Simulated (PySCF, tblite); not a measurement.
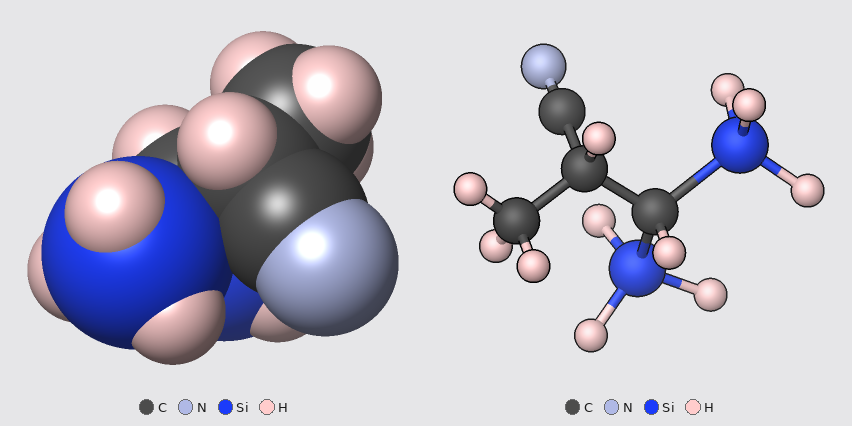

Two views of one molecule.

The geometry was computed by an optimisation with GFN2-xTB. A GFN2-xTB frequency run at this geometry shows a minimum.

Question: What is the molecular formula?

Answer: C4H11NSi2, 18 atoms: 4 carbon, 11 hydrogen, 1 nitrogen and 2 silicon.

Question: Describe its rings.

Answer: It has no ring.

More results for the same structure follow; atom numbers are the same in all pictures, views and colours differ.

Excitation

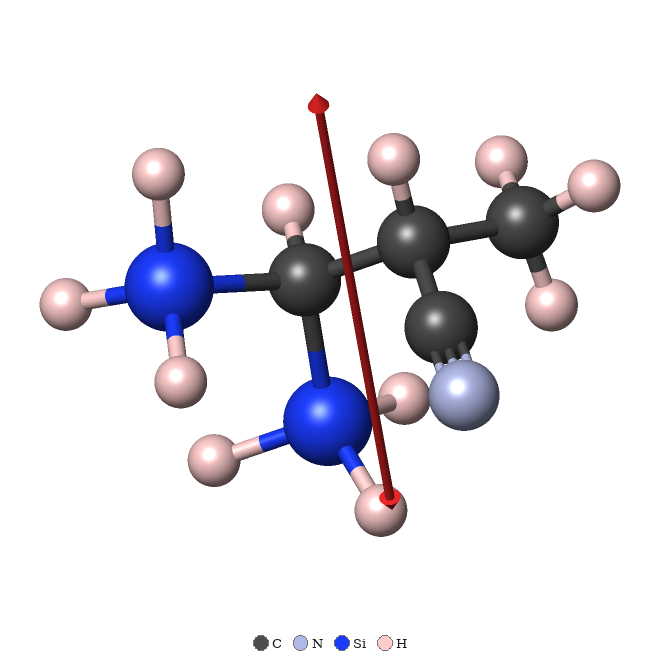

The double arrow shows the direction of the transition dipole to excited singlet state 3 (its length means nothing). A GFN2-xTB frequency run at this geometry shows a minimum. Properties computed with TDDFT PBE0/def2-SVPD, vertical, gas phase, core orbitals frozen in the response (PySCF 2.14.0).

Question: Where does the transition lie, and how strong is it?

Answer: 7.75 eV (160 nm), oscillator strength 0.020, of mixed character, with the largest part HOMO−1 → LUMO (weight 0.31); transition dipole 0.83 D.

NMR shielding

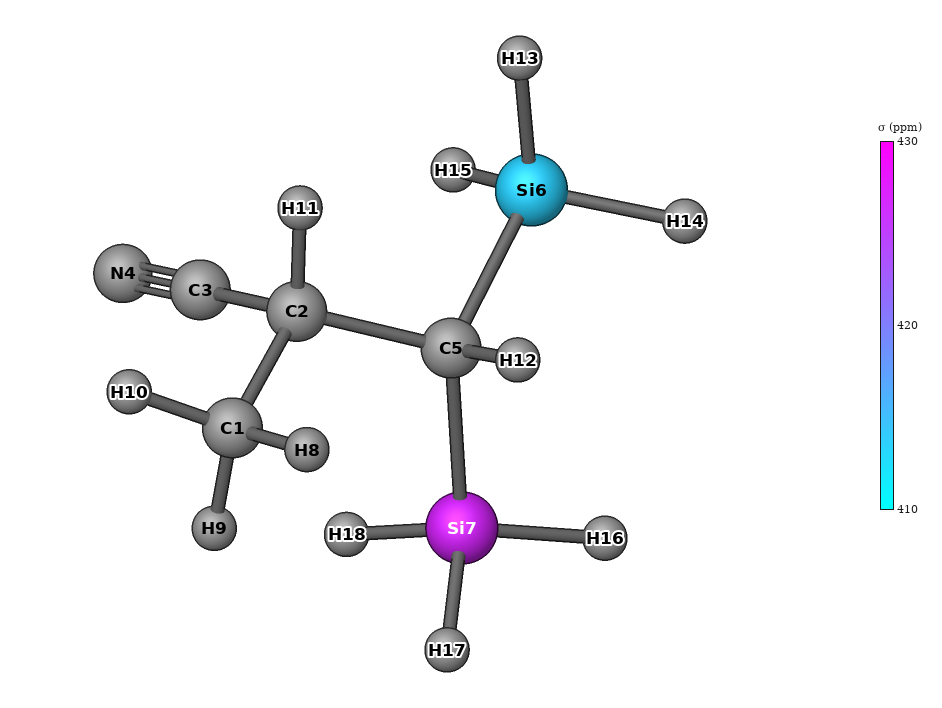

Atoms are coloured by their isotropic NMR shieldings (Si only, the others grey). A GFN2-xTB frequency run at this geometry shows a minimum. Method: GIAO PBE0/pcSseg-1 NMR shielding, non-relativistic, gas phase (PySCF 2.14.0).

Give the isotropic NMR shieldings of the Si atoms atom by atom.

```tsv
atom	σ (ppm)
Si6	413.5
Si7	426.9
```

Quadrupole coupling

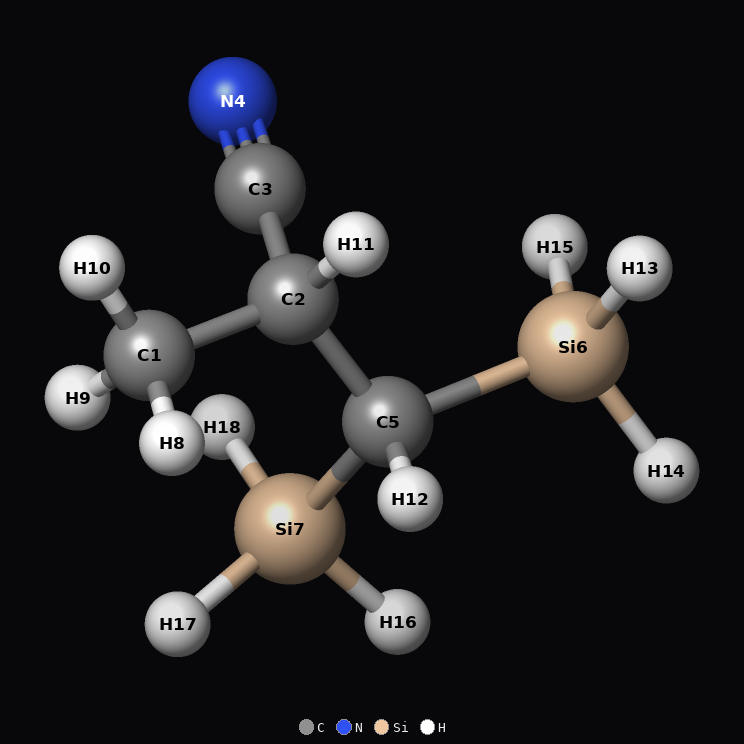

A GFN2-xTB frequency run at this geometry shows a minimum. Electric field gradients from the ground-state density, PBE0/pcSseg-1 (PySCF 2.14.0), non-relativistic apart from any core potentials.

Give the largest field-gradient component, the quadrupole coupling constant and the asymmetry for 14N at N4 (Q = 20.44 mb).

```
atom  V_zz (a.u.)  e²qQ/h (MHz)     η
  N4       −0.970         −4.66  0.02
```

The geometry is semi-empirical. Around Si such bond lengths and angles can be off by a tenth of an ångström or more and by several degrees, and values that hang on the shape move with them.

Wall time of the runs with 18 atoms in the input: PBE0/pcSseg-1 NMR shielding in PySCF, 52 s; TDDFT PBE0/def2-SVPD in PySCF, 88 s. They ran on one thread of Intel Xeon at 2.7 GHz. The times give a sense of scale, and aren't a controlled comparison. The hosts were shared with other jobs, which can slow a run.
